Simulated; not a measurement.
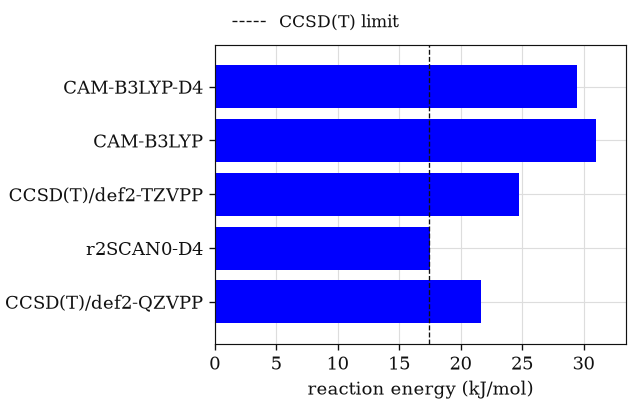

Electronic reaction energy of SiHOF (O[Si]F) [singlet] + HBr (Br) → SiBrF (F[Si]Br) [singlet] + H₂O (O) (SMILES in brackets) at several levels (functionals in def2-TZVPP unless a basis is named), isolated molecules at PBE0-D4 triple-zeta geometries, minima by their frequencies, no zero-point or thermal terms. The line is frozen-core CCSD(T) at the basis limit (MP2 extrapolated from triple and quadruple zeta, plus CCSD(T) less MP2 in a smaller set). No dispersion term is added to CAM-B3LYP. The distance of CCSD(T)/def2-TZVPP and CCSD(T)/def2-QZVPP to the limit includes basis error. The limit lies 7.3 kJ/mol from CCSD(T)/def2-TZVPP, so the line itself is uncertain by a part of that.

### What do zero-point energy and temperature add?

Zero-point change 6.7 kJ/mol; at 298.15 K and 1 bar the CCSD(T) limit plus thermal terms gives an enthalpy of reaction of 25.5 and a free energy of 22.3 kJ/mol (harmonic PBE0-D4 modes, ideal gas).

### Give the values.

```tsv
level	kJ/mol	less CCSD(T) limit
CAM-B3LYP-D4	29.5	12.1
CAM-B3LYP	31.0	13.6
CCSD(T)/def2-TZVPP	24.7	7.3
r2SCAN0-D4	17.5	0.1
CCSD(T)/def2-QZVPP	21.7	4.3
CCSD(T) limit	17.4	0.0
```

Note: no scalar relativity up to krypton; outer-core shells are correlated without core-valence functions, which makes the correlated values less sure.
